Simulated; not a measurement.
Molecular dynamics, with input and output: WH3SOF5 (part 1 of 3)

WH3SOF5, computed with RKS PBE/def2-SVP.

It belongs to a series of runs on one base structure; here: dynamics from the highest image of the converged band. Figures and captions count atoms from 1; the log counts them from 0 in places.

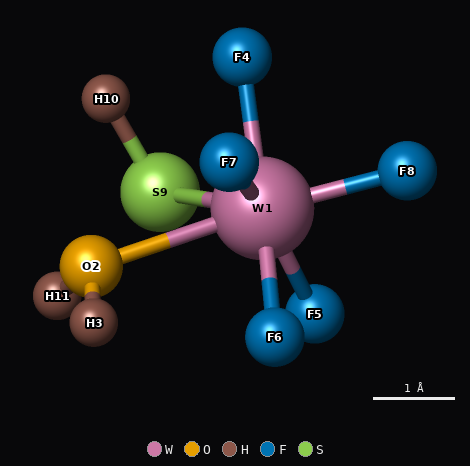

Figure 1. The structure as given in the input (ball-and-stick view, seen at a tilt; atoms are numbered from 1 in the order of the input). Sticks mark near contacts. Bond lengths as drawn: F–W 1.85 to 1.92 Å, H–O 0.98 Å, H–S 1.37 Å, O–W 2.27 Å and S–W 2.47 Å.

## Input file
```yaml
crystal:
  periodic: [false, false, false]
  atoms:
    - { symbol: W, position_ang: [0.250789, 0.164892, -0.022414] }
    - { symbol: O, position_ang: [0.321767, 0.00553, 2.244548] }
    - { symbol: H, position_ang: [-0.459698, -0.5045, 2.552065] }
    - { symbol: F, position_ang: [2.0706, -0.082883, -0.492719] }
    - { symbol: F, position_ang: [-0.916791, 1.642313, -0.297893] }
    - { symbol: F, position_ang: [-1.463244, -0.487478, 0.540646] }
    - { symbol: F, position_ang: [0.554888, -1.668798, 0.364948] }
    - { symbol: F, position_ang: [-0.029066, -0.08821, -1.836954] }
    - { symbol: S, position_ang: [1.3516, 2.20917, 0.816239] }
    - { symbol: H, position_ang: [2.59104, 1.686311, 1.051177] }
    - { symbol: H, position_ang: [0.323514, 0.893855, 2.666458] }
basis:
  gaussian: { orbitals: def2-SVP }
hamiltonian:
  xc: pbe
md:
  timestep: 0.5
  n_steps: 200
  ensemble: nve
  temperature: 300.0
  initial_velocities: maxwell_boltzmann
  seed: 11112
```

Hardware: 4 threads of Arm Neoverse V1, 24 GiB of memory available, shared host.

Run as:
```bash
dft run input.yaml --threads 4 --pin off --max-ram 5120MiB --backend cpu --events-out ev --progress --plain --runs-dir out
```

## Output
```
Engine: dft, aarch64-unknown-linux-gnu
Functional definition: PBE
  parameter kappa = 0.804
  parameter beta = 0.06672455060314922
  exchange = pbe_x(kappa = kappa, mu = beta*pi^2/3)
  correlation = pbe_c(beta = beta)
1569 factors; their error is unknown
mean field evaluation 1: about -28298.7952 eV, gradient 9.5e1 eV
mean field evaluation 2: about -28068.3641 eV, gradient 3.3e2 eV
mean field evaluation 4: about -28311.9590 eV, gradient 3.8e1 eV
mean field evaluation 8: about -28314.7741 eV, gradient 1.4e0 eV
mean field evaluation 16: about -28314.6830 eV, gradient 2.1e-2 eV
mean field -28314.68298527 eV, -1040.5454073272 hartree, gradient 6.4e-5 eV, S^2 0.000000; 0 other end points of the search recorded, 0 dependent functions left out
the calculation of the forces begins
reference -28314.68305624 eV, -1040.5454099352 hartree; 43, 43 occupied and 106, 106 virtual orbitals, 1569 factors
md step     0: t =     0.00 fs  T =   300.0 K  F+E_penalty+E_count = -28314.68298527 eV  E_kin = 0.349002 eV  conserved = -28314.33398327 eV  (34 SCF iters)
these checks for a lower state are left out or cut short: starts, cluster_reference, orbital_swaps, neighbouring_geometries, increment
1569 factors; their error is unknown
mean field -28314.67968237 eV, -1040.5452859480 hartree, gradient 1.8e-5 eV, S^2 0.000000; 0 other end points of the search recorded, 0 dependent functions left out
the calculation of the forces begins
reference -28314.67975335 eV, -1040.5452885565 hartree; 43, 43 occupied and 106, 106 virtual orbitals, 1569 factors
md step     1: t =     0.50 fs  T =   297.2 K  F+E_penalty+E_count = -28314.67968237 eV  E_kin = 0.345761 eV  conserved = -28314.33392115 eV  (33 SCF iters)
[... from here on the SCF iterations and repeated set-up lines of each step are left out, up to the last step ...]
md step     2: t =     1.00 fs  T =   289.8 K  F+E_penalty+E_count = -28314.67086091 eV  E_kin = 0.337136 eV  conserved = -28314.33372453 eV  (33 SCF iters)
md step     3: t =     1.50 fs  T =   280.3 K  F+E_penalty+E_count = -28314.65958900 eV  E_kin = 0.326104 eV  conserved = -28314.33348516 eV  (33 SCF iters)
md step     4: t =     2.00 fs  T =   271.8 K  F+E_penalty+E_count = -28314.64954340 eV  E_kin = 0.316206 eV  conserved = -28314.33333698 eV  (33 SCF iters)
md step     5: t =     2.50 fs  T =   266.2 K  F+E_penalty+E_count = -28314.64300043 eV  E_kin = 0.309635 eV  conserved = -28314.33336517 eV  (33 SCF iters)
md step     6: t =     3.00 fs  T =   263.1 K  F+E_penalty+E_count = -28314.63957121 eV  E_kin = 0.306030 eV  conserved = -28314.33354163 eV  (33 SCF iters)
md step     7: t =     3.50 fs  T =   260.3 K  F+E_penalty+E_count = -28314.63661018 eV  E_kin = 0.302860 eV  conserved = -28314.33375036 eV  (33 SCF iters)
md step     8: t =     4.00 fs  T =   255.4 K  F+E_penalty+E_count = -28314.63094040 eV  E_kin = 0.297066 eV  conserved = -28314.33387425 eV  (33 SCF iters)
md step     9: t =     4.50 fs  T =   246.5 K  F+E_penalty+E_count = -28314.62063368 eV  E_kin = 0.286771 eV  conserved = -28314.33386294 eV  (33 SCF iters)
md step    10: t =     5.00 fs  T =   233.9 K  F+E_penalty+E_count = -28314.60582405 eV  E_kin = 0.272085 eV  conserved = -28314.33373920 eV  (33 SCF iters)
md step    11: t =     5.50 fs  T =   219.1 K  F+E_penalty+E_count = -28314.58840810 eV  E_kin = 0.254843 eV  conserved = -28314.33356545 eV  (33 SCF iters)
md step    12: t =     6.00 fs  T =   204.3 K  F+E_penalty+E_count = -28314.57109921 eV  E_kin = 0.237692 eV  conserved = -28314.33340771 eV  (33 SCF iters)
md step    13: t =     6.50 fs  T =   191.7 K  F+E_penalty+E_count = -28314.55637956 eV  E_kin = 0.223063 eV  conserved = -28314.33331628 eV  (33 SCF iters)
md step    14: t =     7.00 fs  T =   182.6 K  F+E_penalty+E_count = -28314.54568587 eV  E_kin = 0.212368 eV  conserved = -28314.33331798 eV  (33 SCF iters)
md step    15: t =     7.50 fs  T =   176.7 K  F+E_penalty+E_count = -28314.53897712 eV  E_kin = 0.205565 eV  conserved = -28314.33341187 eV  (33 SCF iters)
md step    16: t =     8.00 fs  T =   172.9 K  F+E_penalty+E_count = -28314.53475379 eV  E_kin = 0.201186 eV  conserved = -28314.33356743 eV  (34 SCF iters)
md step    17: t =     8.50 fs  T =   169.2 K  F+E_penalty+E_count = -28314.53056630 eV  E_kin = 0.196842 eV  conserved = -28314.33372476 eV  (34 SCF iters)
md step    18: t =     9.00 fs  T =   163.5 K  F+E_penalty+E_count = -28314.52398124 eV  E_kin = 0.190174 eV  conserved = -28314.33380721 eV  (34 SCF iters)
md step    19: t =     9.50 fs  T =   154.7 K  F+E_penalty+E_count = -28314.51377263 eV  E_kin = 0.180019 eV  conserved = -28314.33375390 eV  (34 SCF iters)
md step    20: t =    10.00 fs  T =   143.8 K  F+E_penalty+E_count = -28314.50081338 eV  E_kin = 0.167246 eV  conserved = -28314.33356785 eV  (35 SCF iters)
md step    21: t =    10.50 fs  T =   132.9 K  F+E_penalty+E_count = -28314.48797801 eV  E_kin = 0.154640 eV  conserved = -28314.33333843 eV  (34 SCF iters)
md step    22: t =    11.00 fs  T =   125.1 K  F+E_penalty+E_count = -28314.47874966 eV  E_kin = 0.145545 eV  conserved = -28314.33320442 eV  (34 SCF iters)
md step    23: t =    11.50 fs  T =   122.0 K  F+E_penalty+E_count = -28314.47515036 eV  E_kin = 0.141896 eV  conserved = -28314.33325467 eV  (33 SCF iters)
md step    24: t =    12.00 fs  T =   122.9 K  F+E_penalty+E_count = -28314.47641957 eV  E_kin = 0.142962 eV  conserved = -28314.33345765 eV  (34 SCF iters)
md step    25: t =    12.50 fs  T =   125.3 K  F+E_penalty+E_count = -28314.47947235 eV  E_kin = 0.145786 eV  conserved = -28314.33368672 eV  (34 SCF iters)
md step    26: t =    13.00 fs  T =   126.3 K  F+E_penalty+E_count = -28314.48077707 eV  E_kin = 0.146961 eV  conserved = -28314.33381638 eV  (34 SCF iters)
md step    27: t =    13.50 fs  T =   124.2 K  F+E_penalty+E_count = -28314.47826441 eV  E_kin = 0.144468 eV  conserved = -28314.33379660 eV  (34 SCF iters)
md step    28: t =    14.00 fs  T =   119.0 K  F+E_penalty+E_count = -28314.47214605 eV  E_kin = 0.138488 eV  conserved = -28314.33365792 eV  (34 SCF iters)
md step    29: t =    14.50 fs  T =   112.6 K  F+E_penalty+E_count = -28314.46450562 eV  E_kin = 0.131034 eV  conserved = -28314.33347197 eV  (34 SCF iters)
md step    30: t =    15.00 fs  T =   107.4 K  F+E_penalty+E_count = -28314.45821145 eV  E_kin = 0.124900 eV  conserved = -28314.33331195 eV  (34 SCF iters)
md step    31: t =    15.50 fs  T =   105.3 K  F+E_penalty+E_count = -28314.45576590 eV  E_kin = 0.122536 eV  conserved = -28314.33322944 eV  (34 SCF iters)
md step    32: t =    16.00 fs  T =   107.6 K  F+E_penalty+E_count = -28314.45846516 eV  E_kin = 0.125217 eV  conserved = -28314.33324846 eV  (33 SCF iters)
md step    33: t =    16.50 fs  T =   114.0 K  F+E_penalty+E_count = -28314.46600467 eV  E_kin = 0.132641 eV  conserved = -28314.33336390 eV  (34 SCF iters)
md step    34: t =    17.00 fs  T =   122.9 K  F+E_penalty+E_count = -28314.47656607 eV  E_kin = 0.143025 eV  conserved = -28314.33354108 eV  (34 SCF iters)
md step    35: t =    17.50 fs  T =   132.1 K  F+E_penalty+E_count = -28314.48738950 eV  E_kin = 0.153672 eV  conserved = -28314.33371787 eV  (34 SCF iters)
md step    36: t =    18.00 fs  T =   139.2 K  F+E_penalty+E_count = -28314.49577310 eV  E_kin = 0.161956 eV  conserved = -28314.33381712 eV  (33 SCF iters)
md step    37: t =    18.50 fs  T =   143.1 K  F+E_penalty+E_count = -28314.50026431 eV  E_kin = 0.166484 eV  conserved = -28314.33378008 eV  (34 SCF iters)
md step    38: t =    19.00 fs  T =   144.3 K  F+E_penalty+E_count = -28314.50152578 eV  E_kin = 0.167916 eV  conserved = -28314.33360986 eV  (33 SCF iters)
md step    39: t =    19.50 fs  T =   145.1 K  F+E_penalty+E_count = -28314.50222367 eV  E_kin = 0.168828 eV  conserved = -28314.33339542 eV  (33 SCF iters)
md step    40: t =    20.00 fs  T =   148.2 K  F+E_penalty+E_count = -28314.50563974 eV  E_kin = 0.172367 eV  conserved = -28314.33327269 eV  (34 SCF iters)
md step    41: t =    20.50 fs  T =   155.0 K  F+E_penalty+E_count = -28314.51363086 eV  E_kin = 0.180300 eV  conserved = -28314.33333047 eV  (36 SCF iters)
md step    42: t =    21.00 fs  T =   164.9 K  F+E_penalty+E_count = -28314.52532048 eV  E_kin = 0.191781 eV  conserved = -28314.33353906 eV  (33 SCF iters)
md step    43: t =    21.50 fs  T =   175.2 K  F+E_penalty+E_count = -28314.53754138 eV  E_kin = 0.203767 eV  conserved = -28314.33377397 eV  (34 SCF iters)
md step    44: t =    22.00 fs  T =   182.9 K  F+E_penalty+E_count = -28314.54668225 eV  E_kin = 0.212769 eV  conserved = -28314.33391285 eV  (35 SCF iters)
md step    45: t =    22.50 fs  T =   186.2 K  F+E_penalty+E_count = -28314.55056584 eV  E_kin = 0.216661 eV  conserved = -28314.33390502 eV  (33 SCF iters)
md step    46: t =    23.00 fs  T =   185.2 K  F+E_penalty+E_count = -28314.54926403 eV  E_kin = 0.215484 eV  conserved = -28314.33377961 eV  (33 SCF iters)
md step    47: t =    23.50 fs  T =   181.5 K  F+E_penalty+E_count = -28314.54470176 eV  E_kin = 0.211096 eV  conserved = -28314.33360612 eV  (33 SCF iters)
md step    48: t =    24.00 fs  T =   177.2 K  F+E_penalty+E_count = -28314.53959692 eV  E_kin = 0.206142 eV  conserved = -28314.33345518 eV  (33 SCF iters)
md step    49: t =    24.50 fs  T =   174.5 K  F+E_penalty+E_count = -28314.53634479 eV  E_kin = 0.202968 eV  conserved = -28314.33337632 eV  (33 SCF iters)
md step    50: t =    25.00 fs  T =   174.3 K  F+E_penalty+E_count = -28314.53620881 eV  E_kin = 0.202817 eV  conserved = -28314.33339200 eV  (34 SCF iters)
md step    51: t =    25.50 fs  T =   176.6 K  F+E_penalty+E_count = -28314.53894127 eV  E_kin = 0.205443 eV  conserved = -28314.33349831 eV  (35 SCF iters)
md step    52: t =    26.00 fs  T =   179.8 K  F+E_penalty+E_count = -28314.54285172 eV  E_kin = 0.209188 eV  conserved = -28314.33366387 eV  (35 SCF iters)
md step    53: t =    26.50 fs  T =   181.8 K  F+E_penalty+E_count = -28314.54532864 eV  E_kin = 0.211498 eV  conserved = -28314.33383102 eV  (34 SCF iters)
md step    54: t =    27.00 fs  T =   180.4 K  F+E_penalty+E_count = -28314.54377732 eV  E_kin = 0.209853 eV  conserved = -28314.33392464 eV  (34 SCF iters)
md step    55: t =    27.50 fs  T =   174.4 K  F+E_penalty+E_count = -28314.53679470 eV  E_kin = 0.202914 eV  conserved = -28314.33388112 eV  (34 SCF iters)
md step    56: t =    28.00 fs  T =   164.6 K  F+E_penalty+E_count = -28314.52512559 eV  E_kin = 0.191435 eV  conserved = -28314.33369096 eV  (34 SCF iters)
md step    57: t =    28.50 fs  T =   153.3 K  F+E_penalty+E_count = -28314.51174861 eV  E_kin = 0.178318 eV  conserved = -28314.33343100 eV  (34 SCF iters)
md step    58: t =    29.00 fs  T =   143.9 K  F+E_penalty+E_count = -28314.50066178 eV  E_kin = 0.167422 eV  conserved = -28314.33324003 eV  (34 SCF iters)
md step    59: t =    29.50 fs  T =   138.9 K  F+E_penalty+E_count = -28314.49478105 eV  E_kin = 0.161551 eV  conserved = -28314.33323009 eV  (33 SCF iters)
md step    60: t =    30.00 fs  T =   138.3 K  F+E_penalty+E_count = -28314.49426918 eV  E_kin = 0.160869 eV  conserved = -28314.33340033 eV  (34 SCF iters)
md step    61: t =    30.50 fs  T =   140.0 K  F+E_penalty+E_count = -28314.49653718 eV  E_kin = 0.162898 eV  conserved = -28314.33363945 eV  (34 SCF iters)
md step    62: t =    31.00 fs  T =   141.0 K  F+E_penalty+E_count = -28314.49789477 eV  E_kin = 0.164083 eV  conserved = -28314.33381134 eV  (34 SCF iters)
md step    63: t =    31.50 fs  T =   139.0 K  F+E_penalty+E_count = -28314.49560284 eV  E_kin = 0.161760 eV  conserved = -28314.33384319 eV  (36 SCF iters)
md step    64: t =    32.00 fs  T =   133.5 K  F+E_penalty+E_count = -28314.48903891 eV  E_kin = 0.155293 eV  conserved = -28314.33374559 eV  (34 SCF iters)
md step    65: t =    32.50 fs  T =   125.5 K  F+E_penalty+E_count = -28314.47960579 eV  E_kin = 0.146026 eV  conserved = -28314.33358027 eV  (34 SCF iters)
md step    66: t =    33.00 fs  T =   117.2 K  F+E_penalty+E_count = -28314.46981666 eV  E_kin = 0.136398 eV  conserved = -28314.33341838 eV  (33 SCF iters)
md step    67: t =    33.50 fs  T =   110.8 K  F+E_penalty+E_count = -28314.46218768 eV  E_kin = 0.128874 eV  conserved = -28314.33331387 eV  (33 SCF iters)
md step    68: t =    34.00 fs  T =   107.5 K  F+E_penalty+E_count = -28314.45836450 eV  E_kin = 0.125069 eV  conserved = -28314.33329544 eV  (33 SCF iters)
md step    69: t =    34.50 fs  T =   107.7 K  F+E_penalty+E_count = -28314.45864689 eV  E_kin = 0.125281 eV  conserved = -28314.33336590 eV  (34 SCF iters)
md step    70: t =    35.00 fs  T =   110.4 K  F+E_penalty+E_count = -28314.46193903 eV  E_kin = 0.128436 eV  conserved = -28314.33350296 eV  (33 SCF iters)
md step    71: t =    35.50 fs  T =   113.9 K  F+E_penalty+E_count = -28314.46611708 eV  E_kin = 0.132457 eV  conserved = -28314.33366043 eV  (34 SCF iters)
md step    72: t =    36.00 fs  T =   116.1 K  F+E_penalty+E_count = -28314.46878308 eV  E_kin = 0.135010 eV  conserved = -28314.33377323 eV  (34 SCF iters)
md step    73: t =    36.50 fs  T =   115.6 K  F+E_penalty+E_count = -28314.46828417 eV  E_kin = 0.134505 eV  conserved = -28314.33377892 eV  (34 SCF iters)
md step    74: t =    37.00 fs  T =   112.6 K  F+E_penalty+E_count = -28314.46465778 eV  E_kin = 0.131006 eV  conserved = -28314.33365214 eV  (34 SCF iters)
md step    75: t =    37.50 fs  T =   108.8 K  F+E_penalty+E_count = -28314.45996225 eV  E_kin = 0.126523 eV  conserved = -28314.33343893 eV  (35 SCF iters)
md step    76: t =    38.00 fs  T =   106.8 K  F+E_penalty+E_count = -28314.45751985 eV  E_kin = 0.124269 eV  conserved = -28314.33325133 eV  (35 SCF iters)
md step    77: t =    38.50 fs  T =   109.2 K  F+E_penalty+E_count = -28314.46020318 eV  E_kin = 0.127000 eV  conserved = -28314.33320278 eV  (34 SCF iters)
md step    78: t =    39.00 fs  T =   116.4 K  F+E_penalty+E_count = -28314.46874139 eV  E_kin = 0.135416 eV  conserved = -28314.33332491 eV  (34 SCF iters)
md step    79: t =    39.50 fs  T =   127.0 K  F+E_penalty+E_count = -28314.48125940 eV  E_kin = 0.147718 eV  conserved = -28314.33354186 eV  (34 SCF iters)
md step    80: t =    40.00 fs  T =   138.1 K  F+E_penalty+E_count = -28314.49441069 eV  E_kin = 0.160681 eV  conserved = -28314.33372978 eV  (33 SCF iters)
md step    81: t =    40.50 fs  T =   147.4 K  F+E_penalty+E_count = -28314.50524733 eV  E_kin = 0.171446 eV  conserved = -28314.33380095 eV  (33 SCF iters)
md step    82: t =    41.00 fs  T =   153.7 K  F+E_penalty+E_count = -28314.51258446 eV  E_kin = 0.178840 eV  conserved = -28314.33374427 eV  (34 SCF iters)
md step    83: t =    41.50 fs  T =   157.8 K  F+E_penalty+E_count = -28314.51723128 eV  E_kin = 0.183624 eV  conserved = -28314.33360682 eV  (33 SCF iters)
md step    84: t =    42.00 fs  T =   161.5 K  F+E_penalty+E_count = -28314.52129789 eV  E_kin = 0.187841 eV  conserved = -28314.33345697 eV  (33 SCF iters)
md step    85: t =    42.50 fs  T =   166.6 K  F+E_penalty+E_count = -28314.52714119 eV  E_kin = 0.193789 eV  conserved = -28314.33335237 eV  (35 SCF iters)
md step    86: t =    43.00 fs  T =   174.6 K  F+E_penalty+E_count = -28314.53643413 eV  E_kin = 0.203106 eV  conserved = -28314.33332805 eV  (33 SCF iters)
md step    87: t =    43.50 fs  T =   185.8 K  F+E_penalty+E_count = -28314.54958414 eV  E_kin = 0.216190 eV  conserved = -28314.33339411 eV  (34 SCF iters)
md step    88: t =    44.00 fs  T =   199.4 K  F+E_penalty+E_count = -28314.56555785 eV  E_kin = 0.232021 eV  conserved = -28314.33353683 eV  (33 SCF iters)
```

Timing: the PBE/def2-SVP dynamics run behind this (11 atoms in its input) took 8.4 min of wall time on 4 threads of Arm Neoverse V1. The machine was shared, and the program was a development build.
